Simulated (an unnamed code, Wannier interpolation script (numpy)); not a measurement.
# 1T TiBr2 monolayer: anomalous Hall and Nernst conductivities from Wannier functions, part 2 of 2

How large a transverse current does the Berry curvature of 1T TiBr2 monolayer drive, and how does it follow the filling?

unnamed code; PBE, plane waves, spinors with spin–orbit coupling; Wannier interpolation.

So far. Step 5 (Topological invariants): The lowest 26 bands and the next ones touch, or come too close for this mesh to tell, so no index of the whole zone is read. Step 6 (Wannier functions): The run wrote the overlaps, projections and energies for the next step.

### Step 7. Interpolation on dense meshes

Level of this step: Wannier interpolation of PBE plane-wave DFT on spinors with spin-orbit coupling, norm-conserving fully relativistic potentials; rigid bands, intrinsic parts; majority spin along the axis (Wannier interpolation script (numpy)).

Now the model is summed over the zone. Several meshes show the convergence; the finer ones use the symmetry of the state to skip equivalent points.

A script picks the subspace from the projections, lowers the spread by a short descent, and takes spin and orbital operators from the orthonormalised projections. Pairs of states closer than 0.02 eV are damped in the spin and orbital sums (the key broadening serves the optics alone). Meshes are rounded to multiples of the Wannier mesh, and the results are averaged over the point group, which imposes its zeros and equalities. The tops of the windows are set anew from the energies on the Wannier mesh. The cell holds 16.2 Å along the normal, vacuum included. Logs give S/cm of that cell; tables and results give the sheet's conductance, and components with a current or field along the normal have no meaning. The axis is that of the majority spin, which the programs print as a positive magnetization.

berry.in

```
seed = w
model = projections
fermi_energy = 0.72339
temperature = 300
threads = 4
electrons = 18
moments = 0.000 0.000 1.412  0.000 -0.000 0.029  0.000 0.000 0.029
meshes = 52 52 1  108 108 1  160 160 1
reduce_mesh = true
outer_window = -16.64 10.80
frozen_window = -16.64 2.89
subspace_iterations = 15
spread_steps = 150
start = atomic
broadening = 0.05
plane = -0.5 -0.5 -0.0  1 0 0  0 1 0
plane_points = 61
node_window = 0.2
node_mesh = 14
tight_binding_limit = true
bands_file = bands.tsv
path = 0 0 0  0.5 -0 -0  0.33333333 0.33333333 -0  0 0 0
check_window = 1.5
```

The run is started by

```sh
$ python berry.py berry.in
```

Output:

```text
Wannier interpolation of Berry-phase quantities

 bands 62, functions 28, k-points 16 (4 4 1), neighbours 8
 states in the outer window: 50 to 53; frozen: 23 to 27
 subspace: Omega_I = 33.5576 A^2 after 15 iterations; least singular value of the projections 4.01e-01; spread descent 150 steps; share on the trial orbitals 0.9866
 total spread 38.9306 A^2
   n      centre (A)                     spread (A^2)
   1   -0.0001    0.0001    8.1150     3.5123
   2    0.0000    0.0000    8.1150     3.1391
   3    0.0000    0.0000    8.1150     1.2089
   4    0.0000   -0.0001    8.1148     1.7381
   5    0.0000    0.0000    8.1150     1.1564
   6    0.0000    0.0000    8.1150     1.2841
[...]
sums are averaged over 12 operations of the point group (6 with time reversal)
 Fermi level of the model for 18 electrons at 300 K: 0.7246 eV (+1 meV from the typed one)

 bands on the path within 1.5 eV of the Fermi level: miss against the run's own, r.m.s. 9.0 meV, largest 58 meV (555 levels)
 model ready after 3 s

 anomalous Hall conductivity at the Fermi level (S/cm)
   mesh            T = 0: yz          zx          xy    |  T: yz          zx          xy       seconds   points summed
   52   52    1          0.0         0.0       116.4  |         0.0         0.0       118.6       1.2      2704
  108  108    1          0.0         0.0       107.5  |         0.0         0.0       108.3       0.6      1200
  160  160    1          0.0         0.0       107.4  |         0.0         0.0       108.4       1.1      2464
 mesh 52 52 1: spin Hall z:xy x:yz y:zx     -53.9      -0.1       1.1; orbital    -124.2     -93.0     -48.2; Nernst   0.000   0.000   0.360
 mesh 108 108 1: spin Hall z:xy x:yz y:zx     -50.2      -0.1       1.0; orbital    -105.1     -93.0     -55.7; Nernst   0.000   0.000   0.290
 mesh 160 160 1: spin Hall z:xy x:yz y:zx     -50.1      -0.1       1.0; orbital    -105.1     -93.0     -55.7; Nernst   0.000   0.000   0.315
 without the off-diagonal position elements, mesh 108 108 1, at T:         0.0         0.0       108.5
 largest part removed by the averaging on the shifted mesh 52 52 1 (noise of model and mesh): ahc 0, shc 0, ohc 10

 at the Fermi level, T = 300 K: states below 18.000, density of states 2.434 /eV a cell
 anomalous Nernst conductivity yz zx xy (A/(m K)):     0.000     0.000     0.315
 plasma energies xx yy zz (eV):    1.418    1.418    0.000
 spin moment of the model (muB):    0.000    0.000    1.959
 orbital moment about the atoms (muB):   0.0000   0.0000  -0.0335
 spin Hall conductivity ((hbar/e) S/cm); rows current, columns field
   x         4.1        0.0        0.0
             0.0       -4.1       -0.1
             0.0       -1.0        0.0
   y         0.0       -4.1        0.1
            -4.1        0.0        0.0
             1.0        0.0        0.0
   z         0.0      -50.1        0.0
            50.1        0.0        0.0
             0.0        0.0        0.0
 orbital (atom-centred) Hall conductivity ((hbar/e) S/cm); rows current, columns field
   x      -224.3        0.0        0.0
             0.0      224.3      -93.0
             0.0       55.7        0.0
   y         0.0      224.3       93.0
           224.3        0.0        0.0
           -55.7        0.0        0.0
   z         0.0     -105.1        0.0
           105.1        0.0        0.0
             0.0        0.0        0.0
[...]
curvature map on 61 x 61 points: largest |Omega| x y z (A^2)        0.3        0.4      384.3

 touching points of neighbouring bands within 0.2 eV: 0 found (0 s; the search isn't exhaustive)
    k (fractional)              lower band  E-EF (eV)  Chern number

 done after 8 s
```

Run time: 8.5 s. Hardware: 4 threads of Arm Neoverse V1, shared host; peak memory 0.14 GiB.

The model follows the run's bands within 1.5 eV of the Fermi energy to 9.0 meV r.m.s. and 58 meV at worst, inside the 50 and 400 meV that were set as limits.

Wannier model against the run's bands. Electronic bands along the path, in eV, zero at the Fermi level of the self-consistent run; # counts the bands kept:

| point | #10 | #11 | #12 | #13 | #14 | #15 | #16 | #17 |
| --- | --- | --- | --- | --- | --- | --- | --- | --- |
| Γ | -3.20 | -3.18 | -0.66 | -0.66 | -0.52 | 1.11 | 1.19 | 1.19 |
| M | -4.25 | -4.19 | -1.26 | 0.15 | 0.28 | 0.32 | 1.46 | 1.82 |
| K | -4.71 | -4.62 | -0.14 | -0.14 | -0.09 | 1.47 | 1.49 | 1.66 |
| Γ | -3.20 | -3.18 | -0.66 | -0.66 | -0.52 | 1.11 | 1.19 | 1.19 |

The same for DFT:

| point | #10 | #11 | #12 | #13 | #14 | #15 | #16 | #17 |
| --- | --- | --- | --- | --- | --- | --- | --- | --- |
| Γ | -3.20 | -3.18 | -0.66 | -0.66 | -0.52 | 1.11 | 1.19 | 1.19 |
| M | -4.25 | -4.19 | -1.26 | 0.15 | 0.28 | 0.32 | 1.46 | 1.82 |
| K | -4.70 | -4.66 | -0.16 | -0.13 | -0.09 | 1.46 | 1.48 | 1.63 |
| Γ | -3.20 | -3.18 | -0.66 | -0.66 | -0.52 | 1.11 | 1.19 | 1.19 |

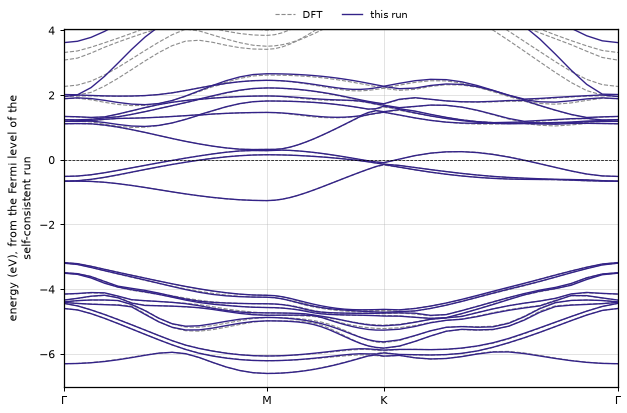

Electronic bands along the path; dashed: DFT.

On the meshes from coarse to fine the Hall conductance at 300 K reads 0.497, 0.454 and 0.454 e²/h. The last step changes it by under 1 %, so at the Fermi energy the sum has settled for this model.

On the meshes from coarse to fine the spin Hall component z:xy at 300 K reads -0.226, -0.210 and -0.210 (hbar/e) e²/h. The last step changes it by under 1 %, so at the Fermi energy the sum has settled for this model.

T = 300 K, mesh [160, 160, 1]. The anomalous Hall conductivity, xy by shift of the Fermi energy, zero at the neutral filling:

| shift of the Fermi energy (eV) | anomalous Hall conductivity, xy (e²/h) |
| --- | --- |
| -1.4 | 0 |
| -1.2 | 1.0e-3 |
| -1.0 | 0.005 |
| -0.8 | 0.007 |
| -0.6 | -0.410 |
| -0.4 | 0.116 |
| -0.2 | 0.214 |
| 0.0 | 0.454 |
| 0.2 | 0.106 |
| 0.4 | -0.002 |
| 0.6 | -0.002 |
| 0.8 | -0.003 |
| 1.0 | -0.045 |
| 1.2 | 0.125 |
| 1.4 | 0.488 |

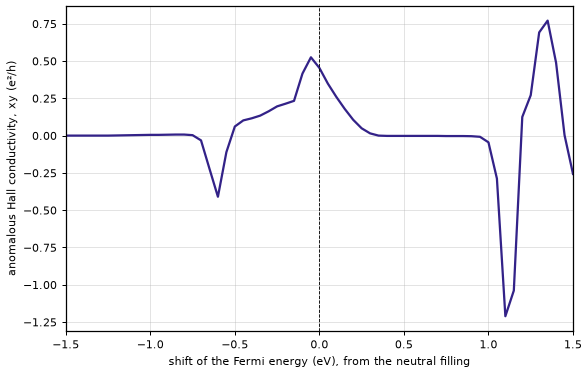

Anomalous Hall conductivity, xy against shift of the Fermi energy.

T = 300 K, mesh [160, 160, 1]. Spin Hall conductivity, z:xy against shift of the Fermi energy, zero at the neutral filling:

| shift of the Fermi energy (eV) | spin Hall conductivity, z:xy ((hbar/e) e²/h) |
| --- | --- |
| -1.4 | 0.003 |
| -1.2 | 0.002 |
| -1.0 | 0 |
| -0.8 | -0.002 |
| -0.6 | 0.0390 |
| -0.4 | -0.057 |
| -0.2 | -0.108 |
| 0.0 | -0.210 |
| 0.2 | -0.052 |
| 0.4 | 0 |
| 0.6 | -0.002 |
| 0.8 | -0.003 |
| 1.0 | 0.004 |
| 1.2 | 0.0690 |
| 1.4 | -0.0330 |

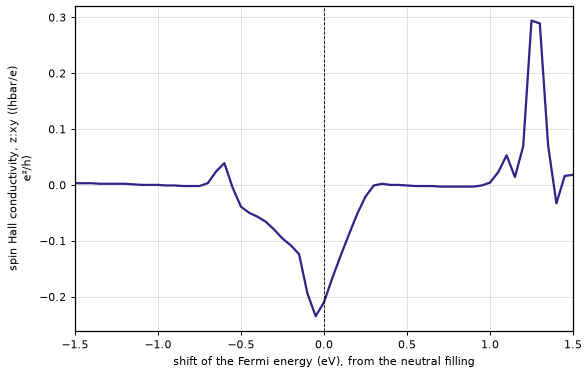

Spin Hall conductivity, z:xy against shift of the Fermi energy.

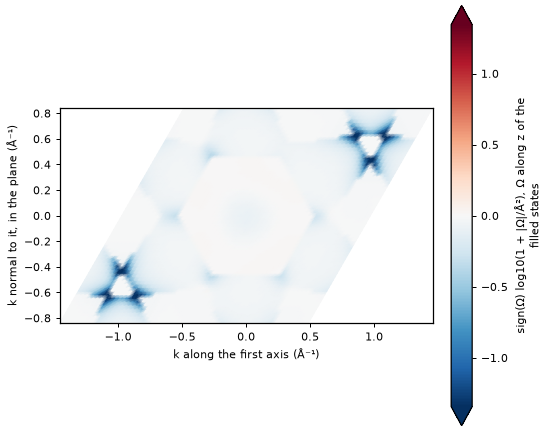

Sign(Ω) log10(1 + |Ω|/Å²), Ω along z of the filled states over k along [1.0, 0.0, 0.0] and k along [0.0, 1.0, 0.0].

### Step 8. A check by hand

The log gives 108.4 S/cm for a cell 16.23 Å high. A sheet's conductance is that value times the height: 108.4 S/cm × 16.23×10⁻⁸ cm = 1.759×10⁻⁵ S. One quantum is e²/h = 3.874×10⁻⁵ S, so the sheet carries 0.454 e²/h, whatever the vacuum.

### Step 9. Results

```json
{
  "state": "ferromagnetic",
  "anomalous Hall conductivity at 300 K, σ_xy": "0.454 e²/h",
  "anomalous Nernst conductivity at 300 K": "0.51 nA/K, in doubt",
  "spin Hall conductivity z:xy (spin:current,field) at 300 K": "-0.21 (hbar/e) e²/h",
  "Wannier functions": "28, miss along the path 9.0 meV r.m.s. near the Fermi energy"
}
```

**Reading.** At 300 K the intrinsic Hall conductivity of the sheet is 0.454 e²/h. The spin Hall conductivity z:xy is -0.21 (hbar/e) e²/h. Within ±1.0 eV this spin Hall component is largest in size, about -0.23, with the Fermi energy shifted by -0.05 eV, and it changes sign in that range; away from zero shift the mesh wasn't checked. In doubt: the Nernst value (not checked against a second model). A shift of the Fermi energy by ±0.1 eV moves the largest component between 0.26 and 0.525 e²/h, so doping, disorder or another functional can change it much. Leaving out the off-diagonal position elements (the tight-binding limit) moves the Hall vector by 0.10 %. The curvature is concentrated in small spots (up to 384 Å² on the map), which is why the sums need dense meshes. In the results only the spin Hall component with the spin along the moments is given; where spin–orbit splittings are small, it also hangs on the damping of close pairs (0.02 eV here). Only the intrinsic part is computed; wherever there are carriers, scattering adds side-jump and skew parts of either sign. The typed magnetic state was kept; it was not shown to be the lowest, and a real sample may order otherwise. Without a Hubbard U, semilocal functionals describe the d shells of such compounds poorly.

[Logs and program files are shortened in this print: banners, set-up blocks, solver, clock and traceback lines can be left out without a mark of their own.]

[Logs are printed without paths, hosts, clocks, repeated set-up lines and the standing remarks that a program may print on its own settings, such as how far it seeks lower states.]

[Hosts, paths, dates, database ids (printed as entryN), source tags and the programs' standing remarks are cut or masked in the printed files.]

[Where a cell is said to come from a database of computed structures, the database is the Materials Project.]

[Lattice constants of own cells that a recipe calls measured were typed without a cited source.]
